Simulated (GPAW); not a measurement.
# Where the electrons go in SnPt₃

SnPt₃ in the cubic space group Pm3̄m, a = 4.056 Å. The map shows the electron density less that of free, spherical, neutral atoms set at the same places, in a plane through a Pt atom and its nearest neighbour. It comes from a PBE density from GPAW (a 450 eV cutoff and 6 × 6 × 6 k-points). The geometry is the one relaxed with PBE. Red marks more electrons than in the free atoms, blue fewer; grey discs hide the 0.65 Å about each nucleus in or near the plane.

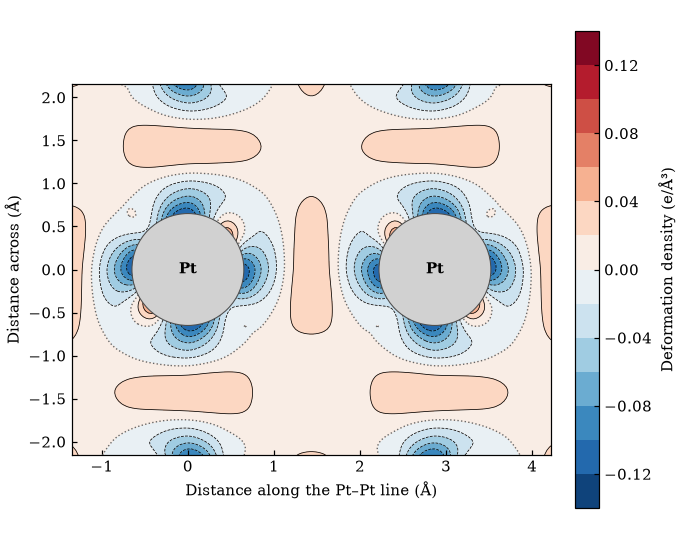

The two atoms are 2.87 Å apart, and the deformation density between them is highest about halfway, at 0.043 e/Å³. There is no strong ridge between the nuclei, as is usual for metals, whose bonding electrons are spread over the whole crystal. Counted over the region closer to an atom than to any other, the charges are Pt −0.05 e and Sn +0.14 e (positive where electrons were lost). In the whole cell, more than half an ångström from the nuclei, the deformation density runs from −0.176 to 0.162 e/Å³. The structure is taken as given: this run doesn't tell whether it is the form that the compound takes at room conditions.

Values given without a source come from calculations.

Cost of the run (GPAW, SCF and density, PBE, SnPt3, 4 atoms, k-mesh 6×6×6, cutoff 450 eV): 17 s of wall time on 4 MPI ranks of Arm Neoverse N1, shared host.
